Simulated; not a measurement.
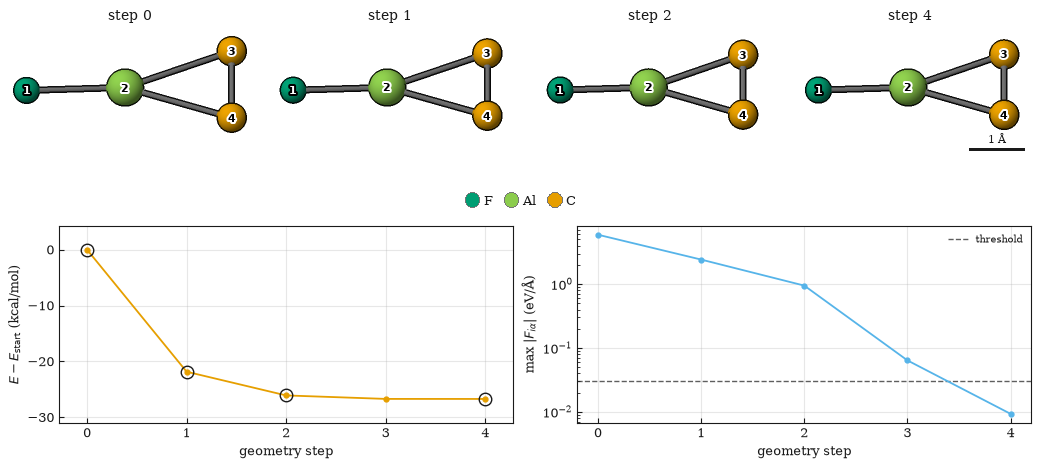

Frames of a relaxation of AlC2F, marked on the history of the run. Style: ball-and-stick. Shown at a tilt.



Level of theory: RKS PBE-D4/def2-SVP.

Input
```yaml
crystal:
  periodic: [false, false, false]
  atoms:
    - {symbol: F, position_ang: [-0.376689, -0.199733, 2.309320]}
    - {symbol: Al, position_ang: [-0.084938, -0.044941, 0.520619]}
    - {symbol: C, position_ang: [0.081346, 0.815842, -1.379433]}
    - {symbol: C, position_ang: [0.380280, -0.571169, -1.450507]}
basis:
  gaussian: {orbitals: def2-SVP}
hamiltonian: {xc: pbe, dispersion: d4}
relax: {f_tol: 0.03, max_steps: 250}
```

Command:
```bash
dft run in.yaml --threads 2 --pin off --events-out ev --progress --plain --max-ram 4352MiB
```

Describe the path.

Answer. After 4 geometry steps the energy has fallen by 26.7 kcal/mol. Largest force component: 5.9 eV/Å at the start, 0.0093 eV/Å at the end. The atom that moves furthest after the best rigid fit is F1 (0.22 Å). By element the largest moves are F 0.22 Å, C 0.15 Å, Al 0.06 Å. Near-neighbour distances that change, for instance: Al2–C3 2.093 → 1.886 Å, F1–Al2 1.819 → 1.656 Å, C3–C4 1.421 → 1.290 Å. From step 0 to 1: F1 moves most (0.12 Å), energy −21.8 kcal/mol. From step 1 to 2: F1 moves most (0.13 Å), energy −4.24 kcal/mol. From step 2 to 4: F1 moves most (0.03 Å), energy −0.63 kcal/mol.

Timing: the run behind this (4 atoms in its input) took 6 s (wall time) on 2 threads of Intel Xeon Platinum 8259CL. The host was shared, and the program was a development build.
